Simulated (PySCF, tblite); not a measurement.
# C₄H₈BBrO₃: geometry, infrared bands and NMR shifts

Aim: predict the infrared bands and NMR shifts of C₄H₈BBrO₃ (`OB1OCC[C@@H](CBr)O1`).

Computed with tblite 0.8.0 and PySCF 2.14.0, with density-fitted response routines of our own, on a single molecule in the gas phase. Atoms count from 0, in the outputs and in this text.

## Step 1: The starting structure

17 atoms, charge 0, multiplicity 1; geometry from: force field or distance geometry start.

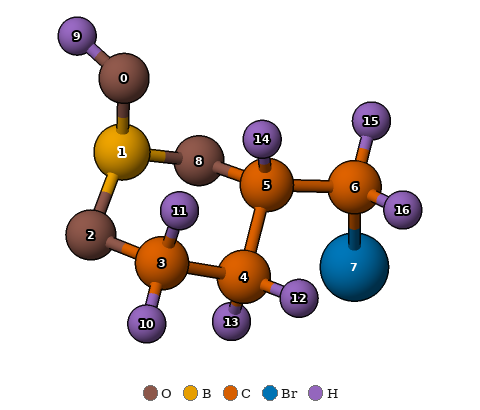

As it starts; oxygen brown, boron amber, carbon orange, bromine blue, hydrogen purple, atoms numbered.

## Step 2: Relaxing the molecule with GFN2-xTB

Job settings and geometry (Å):

```
{"job": {"kind": "relax", "xc": "GFN2-xTB", "basis": "xTB"}, "charge": 0, "multiplicity": 1}
O      1.914800     1.574800    -0.651100
B      1.430500     0.993400     0.596800
O      1.953700    -0.360400     0.873900
C      1.246000    -1.195600    -0.026400
C     -0.261600    -1.096500     0.238400
C     -0.611700     0.338800    -0.139200
C     -2.092000     0.488100    -0.161100
Br    -2.850300     0.079500     1.578400
O      0.005200     1.157700     0.844000
H      2.562000     2.294000    -0.486400
H      1.570100    -2.246400     0.040700
H      1.390300    -0.825500    -1.057300
H     -0.814400    -1.736000    -0.458100
H     -0.508000    -1.319400     1.271000
H     -0.120000     0.586200    -1.087700
H     -2.334300     1.507700    -0.459600
H     -2.487400    -0.228400    -0.926300
```

Run with:

```bash
OMP_NUM_THREADS=1 python probes_run.py task.json out
```

One launch serves the whole session: the jobs run in the order shown.

The log of the run:

```text
step      E/eV     max force
  0    -821.93823    3.060
  1    -822.30280    1.971
  2    -822.51738    0.983
  3    -822.56536    0.820
  4    -822.64918    0.727
  5    -822.71038    0.803
  6    -822.81009    0.895
  7    -822.89444    0.908
  8    -822.99469    1.069
  9    -823.10616    1.031
 10    -823.24800    1.043
 11    -823.40339    1.189
 12    -823.53448    0.947
 13    -823.45909    3.199
 14    -823.69047    0.720
 15    -823.75105    0.703
 16    -823.87923    0.727
 17    -823.93314    0.707
 18    -824.01389    0.688
 19    -824.06229    0.697
 20    -824.10802    0.561
 21    -824.14845    0.501
 22    -824.18335    0.464
 23    -824.20884    0.411
 24    -824.22914    0.342
 25    -824.25001    0.293
 26    -824.26693    0.345
 27    -824.28898    0.371
 28    -824.30667    0.279
 29    -824.31742    0.227
 30    -824.32497    0.209
 31    -824.33280    0.246
 32    -824.34078    0.251
 33    -824.34766    0.187
 34    -824.35232    0.145
 35    -824.35557    0.138
 36    -824.35850    0.145
 37    -824.36149    0.135
 38    -824.36444    0.136
 39    -824.36805    0.162
 40    -824.37306    0.208
 41    -824.37908    0.239
 42    -824.38477    0.174
 43    -824.38972    0.182
 44    -824.39420    0.177
 45    -824.39960    0.214
 46    -824.40565    0.187
 47    -824.41028    0.180
 48    -824.41339    0.158
 49    -824.41582    0.106
 50    -824.41793    0.120
 51    -824.41962    0.125
 52    -824.42088    0.097
 53    -824.42194    0.095
 54    -824.42310    0.091
 55    -824.42420    0.063
 56    -824.42498    0.099
 57    -824.42558    0.078
 58    -824.42627    0.067
 59    -824.42722    0.070
 60    -824.42844    0.080
 61    -824.42958    0.081
 62    -824.43038    0.066
 63    -824.43094    0.051
 64    -824.43139    0.048
 65    -824.43181    0.057
 66    -824.43227    0.050
 67    -824.43281    0.072
 68    -824.43339    0.081
 69    -824.43391    0.063
 70    -824.43436    0.065
 71    -824.43484    0.073
 72    -824.43552    0.073
 73    -824.43644    0.089
 74    -824.43741    0.075
 75    -824.43820    0.058
 76    -824.43880    0.054
 77    -824.43934    0.061
 78    -824.43986    0.065
 79    -824.44041    0.072
 80    -824.44101    0.061
 81    -824.44183    0.081
 82    -824.44271    0.095
 83    -824.44358    0.076
 84    -824.44426    0.075
 85    -824.44491    0.068
 86    -824.44546    0.082
 87    -824.44589    0.060
 88    -824.44610    0.030
 89    -824.44622    0.028
 90    -824.44635    0.024
 91    -824.44646    0.020
 92    -824.44652    0.013
 93    -824.44654    0.012
 94    -824.44656    0.010
 95    -824.44659    0.011
 96    -824.44661    0.009
```

Relaxation path: (not every step is listed)

```csv
step,energy from step 0 (eV),largest force (eV/Å)
0,0.0000,3.0604
1,-0.3646,1.9711
2,-0.5792,0.9829
3,-0.6271,0.8201
4,-0.7110,0.7272
5,-0.7722,0.8030
6,-0.8719,0.8948
7,-0.9562,0.9079
8,-1.0565,1.0689
16,-1.9410,0.7270
24,-2.2909,0.3415
32,-2.4026,0.2512
40,-2.4348,0.2083
48,-2.4752,0.1579
56,-2.4868,0.0988
64,-2.4932,0.0481
72,-2.4973,0.0731
80,-2.5028,0.0613
88,-2.5079,0.0296
91,-2.5082,0.0195
92,-2.5083,0.0126
93,-2.5083,0.0115
94,-2.5083,0.0102
95,-2.5084,0.0108
96,-2.5084,0.0086
```

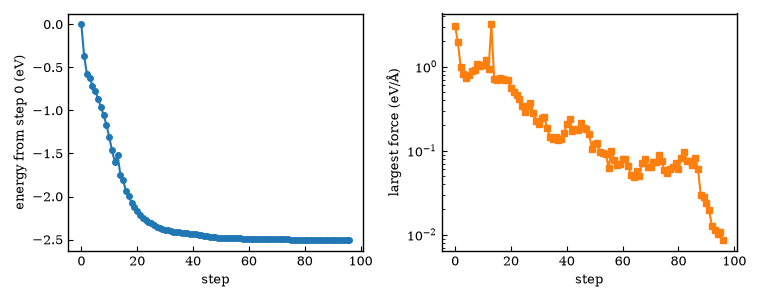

Energy and largest force along the relaxation.

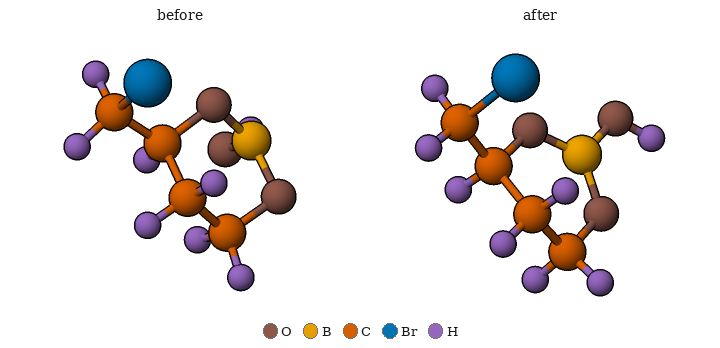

Before and after, at one scale.

Close pairs (by a distance rule), those that changed most:

```csv
bond,before (Å),after (Å),change (Å)
O0–B1,1.459,1.349,-0.111
B1–O2,1.478,1.372,-0.105
B1–O8,1.456,1.365,-0.090
C5–C6,1.488,1.524,+0.036
C6–H16,1.120,1.089,-0.031
O0–H9,0.981,0.957,-0.024
C5–O8,1.421,1.411,-0.010
C5–H14,1.097,1.105,+0.008
```

The end geometry stands in the next job.

## Step 3: Infrared spectrum with GFN2-xTB

Job settings and geometry (Å):

```
{"job": {"kind": "ir", "xc": "GFN2-xTB", "basis": "xTB"}, "charge": 0, "multiplicity": 1}
O      2.059930     2.205503     0.544084
B      1.354475     1.114193     0.182874
O      1.990689    -0.099745     0.110439
C      1.261243    -1.255258    -0.246452
C     -0.213654    -1.122055     0.126073
C     -0.754472     0.173920    -0.481975
C     -2.200840     0.462626    -0.097806
Br    -2.419775     0.624713     1.819770
O      0.030581     1.283901    -0.105113
H      2.977480     2.017513     0.740665
H      1.720879    -2.097454     0.280199
H      1.366619    -1.416236    -1.328126
H     -0.777183    -1.980866    -0.238520
H     -0.298454    -1.067974     1.214053
H     -0.728577     0.091704    -1.583578
H     -2.514597     1.415938    -0.519421
H     -2.861342    -0.338392    -0.427074
```

The log of the run:

```text
mode    cm-1     km/mol
  1      39.6      0.88
  2      84.8      3.59
  3     143.6      2.80
  4     158.8      0.24
  5     242.5      1.71
  6     253.5     13.48
  7     360.4      5.07
  8     428.8     11.02
  9     445.7      7.71
 10     497.7     38.47
 11     518.4     50.12
 12     574.2    161.01
 13     611.7     23.25
 14     642.7     15.48
 15     787.4      3.59
 16     853.7     12.35
 17     884.7     50.12
 18     921.6     15.43
 19     936.5     81.24
 20     995.3     52.79
 21    1036.7      1.21
 22    1084.8     17.42
 23    1093.9     20.37
 24    1138.5     46.76
 25    1175.4    165.95
 26    1183.6     27.72
 27    1212.2    115.87
 28    1227.0    190.84
 29    1241.6     20.83
 30    1280.4     47.07
 31    1290.0    300.18
 32    1326.2    281.80
 33    1334.9     63.61
 34    1342.4     74.71
 35    1413.1      3.99
 36    1449.6      0.63
 37    1478.0      1.89
 38    2819.6     49.72
 39    2884.1     49.74
 40    2940.0     32.15
 41    2982.8     30.21
 42    2997.7      5.05
 43    3001.0     25.41
 44    3012.4      4.67
 45    3638.6     33.57
```

Which atoms move in the most intense modes:

```csv
cm⁻¹,km/mol,atoms
574,161.0,"B1 59 %, H9 12 %"
936,81.2,"H9 24 %, O8 14 %, C4 12 %"
1175,165.9,"B1 23 %, H13 16 %, H12 11 %"
1212,115.9,"H16 18 %, H10 16 %, B1 14 %"
1227,190.8,"H12 25 %, B1 18 %, H11 11 %"
1290,300.2,"H14 40 %, B1 25 %, C5 11 %"
1326,281.8,"B1 45 %, H14 26 %"
1342,74.7,"H13 35 %, C4 18 %, H14 16 %, C5 12 %"
```

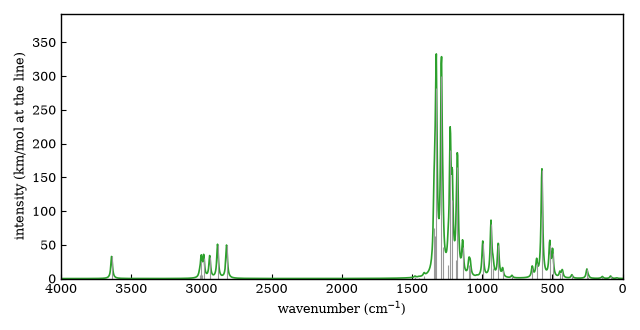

The infrared spectrum from these modes, unscaled. Lines are broadened to a width of 14 cm⁻¹ (Lorentzian).

## Step 4: Nuclear shieldings: PBE0/pcSseg-1

Settings changed since step 3:

```diff
@@ -1,2 +1,2 @@
-{"job": {"kind": "ir", "xc": "GFN2-xTB", "basis": "xTB"}, "charge": 0, "multiplicity": 1}
+{"job": {"kind": "nmr", "xc": "PBE0", "basis": "pcSseg-1"}, "charge": 0, "multiplicity": 1}
 O      2.059930     2.205503     0.544084
```

With the program's defaults for keys left out, this is: GIAO PBE0/pcSseg-1 NMR shielding, non-relativistic, gas phase.

The log of the run:

```text
coarse grid: 68552 points
cycle   1  E = -2980.8275158263  dE =  2.330e-01  |g| = 1.174e+00  |ddm| = 3.714e+00
cycle   2  E = -2980.6936155715  dE =  1.339e-01  |g| = 1.356e+00  |ddm| = 1.570e+00
cycle   3  E = -2980.9958438322  dE = -3.022e-01  |g| = 1.972e-01  |ddm| = 1.074e+00
cycle   4  E = -2981.0015820581  dE = -5.738e-03  |g| = 5.290e-02  |ddm| = 1.325e-01
cycle   5  E = -2981.0019864528  dE = -4.044e-04  |g| = 1.667e-02  |ddm| = 4.809e-02
cycle   6  E = -2981.0020382577  dE = -5.180e-05  |g| = 4.191e-03  |ddm| = 1.349e-02
cycle   7  E = -2981.0020411071  dE = -2.849e-06  |g| = 1.069e-03  |ddm| = 3.545e-03
final grid: 145720 points
cycle   8  E = -2981.0021044760  dE =  1.626e-07  |g| = 1.509e-03  |ddm| = 2.529e-03
cycle   9  E = -2981.0021039431  dE =  5.330e-07  |g| = 2.272e-03  |ddm| = 2.761e-03
cycle  10  E = -2981.0021049356  dE = -9.925e-07  |g| = 1.869e-04  |ddm| = 1.603e-03
cycle  11  E = -2981.0021049429  dE = -7.336e-09  |g| = 1.849e-05  |ddm| = 1.494e-04
cycle  12  E = -2981.0021049430  dE = -6.185e-11  |g| = 5.762e-06  |ddm| = 1.478e-05
converged SCF energy = -2981.0021049430

GIAO shielding tensors (ppm)
atom      isotropic    diamagn.    paramagn.     s11        s22        s33       span
  0 O      250.073     384.482    -134.409    177.973    275.581    296.666    118.693
  1 B       83.918     196.896    -112.979     76.100     85.904     89.748     13.649
  2 O      252.697     395.100    -142.403    155.596    273.869    328.627    173.031
  3 C      120.831     242.841    -122.010     97.045    108.341    157.106     60.061
  4 C      153.262     252.380     -99.118    144.165    153.872    161.749     17.584
  5 C      111.987     243.761    -131.774     97.574    107.028    131.359     33.785
  6 C      135.947     245.171    -109.224    103.778    147.693    156.371     52.593
  7 Br    2457.112    3122.249    -665.138   2131.820   2229.555   3009.960    878.140
  8 O      228.586     394.055    -165.468    143.279    244.270    298.209    154.930
  9 H       28.518      30.476      -1.958     21.497     24.716     39.340     17.843
 10 H       27.390      28.372      -0.982     22.308     26.626     33.237     10.929
 11 H       27.441      29.487      -2.046     22.537     26.389     33.397     10.859
 12 H       30.457      31.376      -0.919     25.701     28.994     36.678     10.977
 13 H       29.150      31.157      -2.008     23.288     30.456     33.706     10.418
 14 H       27.256      30.973      -3.717     23.456     26.012     32.300      8.844
 15 H       27.647      28.139      -0.492     20.722     26.558     35.660     14.939
 16 H       28.294      28.658      -0.364     21.801     27.216     35.866     14.065
```

It took 2.1 min on 1 thread of Intel Xeon at 2.50GHz, shared host; peak memory 0.91 GiB.

Shifts follow as δ = σ(reference) − σ, with reference shieldings (ppm) from runs at the same level and on the same kind of geometry: 1H TMS 31.72, 13C TMS 186.9, 17O H2O 336.1, 11B BF3·OEt2 100.1, 79Br HBr 2622. The references are single molecules in the gas phase, so shifts against H2O, NH3, PH3, H3PO4 or CFCl3 are not on the usual liquid scales and can be off by tens of ppm.

```csv
atoms,environment,σ (ppm),δ (ppm),δ scaled to CDCl3
C5,sp3 CH bonded to O,112.0,74.9,71.2
C3,sp3 CH2 bonded to O,120.8,66.1,62.6
C6,sp3 CH2 bonded to Br,135.9,51.0,33.0
C4,sp3 CH2 in a ring,153.3,33.7,30.9
H14,hydrogen on an sp3 CH bonded to O,27.26,4.46,4.31
H10,hydrogen on an sp3 CH2 bonded to O,27.39,4.33,4.18
H11,hydrogen on an sp3 CH2 bonded to O,27.44,4.28,4.14
H15,hydrogen on an sp3 CH2 bonded to Br,27.65,4.07,3.94
H16,hydrogen on an sp3 CH2 bonded to Br,28.29,3.42,3.33
H9,hydrogen on an oxygen bonded to B,28.52,3.20,–
H13,hydrogen on an sp3 CH2 in a ring,29.15,2.57,2.53
H12,hydrogen on an sp3 CH2 in a ring,30.46,1.26,1.29
O8,"oxygen bonded to C, B, in a 6-membered ring",228.6,107.5,–
O0,"oxygen bonded to B, H",250.1,86.0,–
O2,"oxygen bonded to C, B, in a 6-membered ring",252.7,83.4,–
B1,"boron bonded to 3 O, in a 6-membered ring",83.9,16.2,–
Br7,bromine bonded to C,2457,165,–
```

The scaled column applies a straight-line fit of computed shieldings to shifts measured in CDCl3, with any fitted terms for Cl, Br or S neighbours (root-mean-square error 0.16 ppm for H, 1.9 ppm for C).

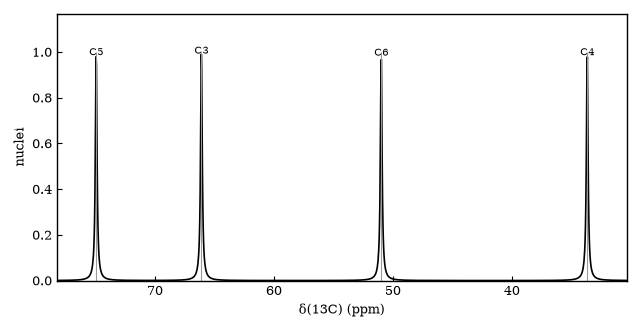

13C lines at the computed shifts, without couplings. Lines are broadened to a width of 0.17 ppm (Lorentzian).

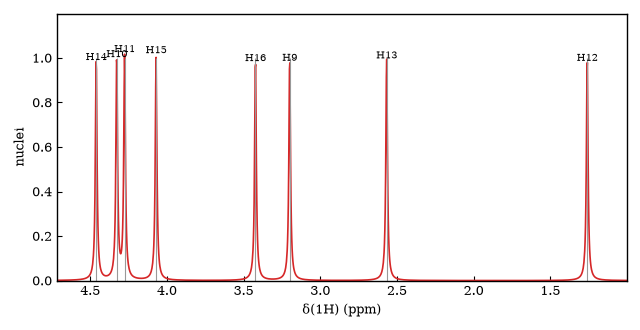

1H lines at the computed shifts, without couplings. Lines are broadened to a width of 0.01 ppm (Lorentzian).

The run also stored atomic charges by several schemes (e):

```csv
atoms,Mulliken,IAO,Hirshfeld,ESP fit
O0,-0.40,-0.55,-0.27,-0.70
B1,0.64,0.60,0.28,0.84
O2,-0.54,-0.45,-0.20,-0.57
C3,0.11,-0.05,0.01,0.22
C4,-0.27,-0.30,-0.09,-0.38
C5,0.01,0.10,0.05,0.63
C6,-0.13,-0.30,-0.05,-0.83
Br7,-0.17,-0.06,-0.04,-0.04
O8,-0.48,-0.42,-0.19,-0.51
```

Mulliken charges:

O0 -0.40; B1 0.64; O2 -0.54; C3 0.11; C4 -0.27; C5 0.01; C6 -0.13; Br7 -0.17; O8 -0.48; H9 0.24; H10 0.12; H11 0.11; H12 0.13; H13 0.15; H14 0.13; H15 0.17; H16 0.16

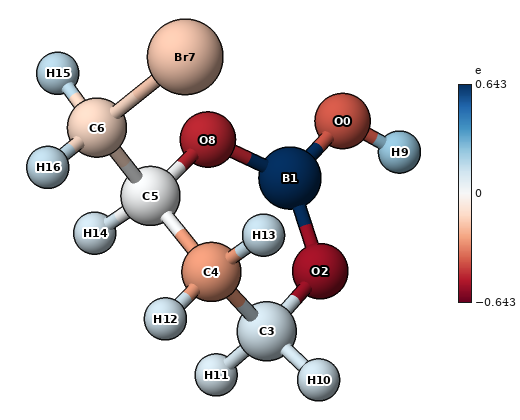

Mulliken charges, as colours on the atoms.

Mayer bond orders: O0–B1 1.24, B1–O2 1.10, O2–C3 0.88, C3–C4 1.05, C4–C5 1.00, C5–C6 1.02, C6–Br7 1.01, C5–O8 0.88, O8–B1 1.10.

Ring of atoms B1, O2, C3, C4, C5, O8: NICS(0) -3.1, NICS(1) -2.0, NICS(1)zz 0.8 ppm (means of both faces; NICS(1) differs between them: -3.0 and -0.9).

## Step 5: Outcome

| quantity | value |
| --- | --- |
| strongest single infrared mode (GFN2-xTB) | 1290 cm⁻¹, 300 km/mol |
| zero-point energy (GFN2-xTB) | 80.0 kcal/mol |
| 13C shifts against TMS (PBE0/pcSseg-1) | 74.9, 66.1, 51.0, 33.7 ppm |
| 1H shifts against TMS (PBE0/pcSseg-1) | 4.46, 4.33, 4.28, 4.07, 3.42, 3.20, 2.57, 1.26 ppm |
| 17O shifts against H2O (PBE0/pcSseg-1) | 107.5, 86.0, 83.4 ppm |
| 11B shifts against BF3·OEt2 (PBE0/pcSseg-1) | 16.2 ppm |
| 79Br shifts against HBr (PBE0/pcSseg-1) | 165 ppm |

**Reading.** Relaxing lowered the energy by 2.508 eV in 96 steps; the close pair that moved most is O0–B1, from 1.459 to 1.349 Å. All 45 modes are real, so the xTB geometry is a minimum. The strongest single mode, at 1290 cm⁻¹, is carried by H14, B1, C5. GFN2-xTB is a fitted tight-binding method: band positions and strengths are rough. Its intensities can rank the bands wrongly. C6 stands next to heavy halogen, whose spin-orbit shielding this run leaves out, so the computed shift lies too far downfield, most of all for carbon beside Br or I. C5 (sp3 CH bonded to O) lies farthest downfield among carbon, at 74.9 ppm; deshielded by the electronegative neighbour. The most deshielded hydrogen is H14 (hydrogen on an sp3 CH bonded to O), at 4.46 ppm: its carbon carries O, hence the downfield position. At PBE0/pcSseg-1: Shielding is most anisotropic at Br7 (span 878 ppm, paramagnetic term -665 ppm). Spin-orbit coupling is left out, which matters for shieldings and couplings at and beside the heavy atoms.
